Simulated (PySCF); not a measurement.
# C3H6NSi (SMILES [SiH2]CC1C=N1) at UHF/aug-cc-pVDZ (density fitting with cc-pvqz-jkfit)

Aim: the vertical doublet–quartet gap of C3H6NSi at UHF/aug-cc-pVDZ (density fitting with cc-pvqz-jkfit), from 2 runs. The job is set up through a Python script.

The results are computed with PySCF 2.14.0.

2 further runs of the same task are left out: 2 set aside as unsound or not needed.

### Step 1. Starting point

C3H6NSi has 11 atoms, charge 0, and is taken as a doublet. SMILES: `[SiH2]CC1C=N1`. The coordinates come from a GFN2-xTB relaxation. This is one conformer, not always the lowest.

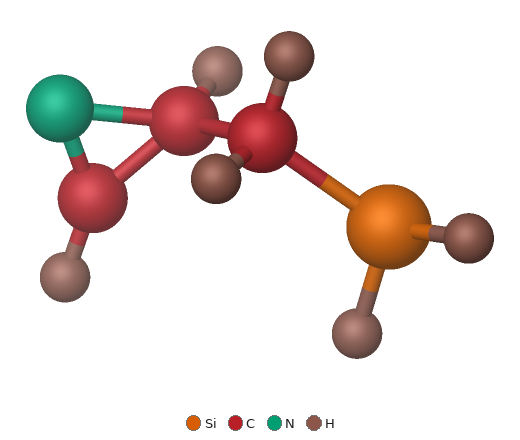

Viewed from a chosen angle; silicon orange, carbon red, nitrogen teal, hydrogen brown.

### Step 2. A single-point energy at UHF/aug-cc-pVDZ (density fitting with cc-pvqz-jkfit)

File mol.xyz:

```xyz
11
C3H6NSi
Si    -1.462420     1.202970     0.303760
C      0.167880     0.335170     0.762300
C      0.300230    -1.007450     0.092190
C      0.916670    -1.152790    -1.210740
N      1.666080    -1.519830    -0.274820
H     -1.638330     2.465270     1.008470
H     -1.652060     1.304490    -1.138700
H      1.014280     0.962170     0.465520
H      0.239550     0.205010     1.843910
H     -0.414460    -1.759840     0.414490
H      0.862590    -1.035180    -2.266370
```

File input.py:

```python
from pyscf import gto, scf

mol = gto.M(
    atom='mol.xyz',
    max_memory=1860,
    basis='aug-cc-pvdz',
    spin=1,
    verbose=4,
)

calc0 = scf.UHF(mol)
calc0 = calc0.density_fit(auxbasis='cc-pvqz-jkfit')
calc0.conv_tol = 1e-10
calc0.kernel()
if not calc0.converged:
    calc0 = calc0.newton().run(calc0.mo_coeff, calc0.mo_occ)

etot = calc0.e_tot
print('E(%s) = %.9f' % ('HF', etot))
```

The run is started by

```bash
$ OMP_NUM_THREADS=1 python input.py
```

Output:

```text
PySCF version 2.14.0

[... 156 lines left out ...]
converged SCF energy = -460.371621604799  <S^2> = 0.76291753  2S+1 = 2.0128761
E(HF) = -460.371621605
```

Wall time 7.5 s (1 thread of Intel Xeon 6975P-C (Granite Rapids), shared host); peak memory 0.32 GiB.

### Step 3. The quartet, same level

File run.py:

```python
from pyscf import gto

molecule = gto.M(
    atom='''
Si      -1.462420       1.202970       0.303760
C        0.167880       0.335170       0.762300
C        0.300230      -1.007450       0.092190
C        0.916670      -1.152790      -1.210740
N        1.666080      -1.519830      -0.274820
H       -1.638330       2.465270       1.008470
H       -1.652060       1.304490      -1.138700
H        1.014280       0.962170       0.465520
H        0.239550       0.205010       1.843910
H       -0.414460      -1.759840       0.414490
H        0.862590      -1.035180      -2.266370
''',
    basis='aug-cc-pvdz',
    spin=3,
    max_memory=1860,
    verbose=3,
)

mf = molecule.UHF()
mf = mf.density_fit(auxbasis='cc-pvqz-jkfit')
mf.conv_tol = 1e-10
mf.kernel()
if not mf.converged:
    mf = mf.newton().run(mf.mo_coeff, mf.mo_occ)

etot = mf.e_tot
print('E = %.10f Eh' % etot)
```

The run is started by

```bash
$ OMP_NUM_THREADS=1 python run.py
```

Output:

```text
WARN: HOMO 0.0186251984297061 >= LUMO -0.228777063546206

converged SCF energy = -460.232232407218  <S^2> = 3.7917309  2S+1 = 4.0208113
E = -460.2322324072 Eh
```

It took 9.6 s on 1 thread of Intel Xeon 6975P-C (Granite Rapids), shared host; peak memory 0.33 GiB.

### Step 4. Results

Level: UHF/aug-cc-pVDZ (density fitting with cc-pvqz-jkfit).

| quantity | value |
| --- | --- |
| doublet: total energy | -460.37162 Eh |
| doublet: dipole moment | 1.83 D |
| doublet: HOMO energy (highest over α and β) | -8.67 eV |
| doublet: LUMO energy (lowest over α and β) | 0.80 eV |
| doublet: ⟨S²⟩ | 0.763 |
| quartet: total energy | -460.23223 Eh |
| quartet: dipole moment | 1.72 D |
| quartet: HOMO energy (highest over α and β) | -6.75 eV |
| quartet: LUMO energy (lowest over α and β) | -0.06 eV |
| quartet: ⟨S²⟩ | 3.792 |
| vertical energy of the quartet above the doublet | 3.793 eV |

What this shows: At this shape the quartet lies 3.79 eV (366 kJ/mol) above the doublet.
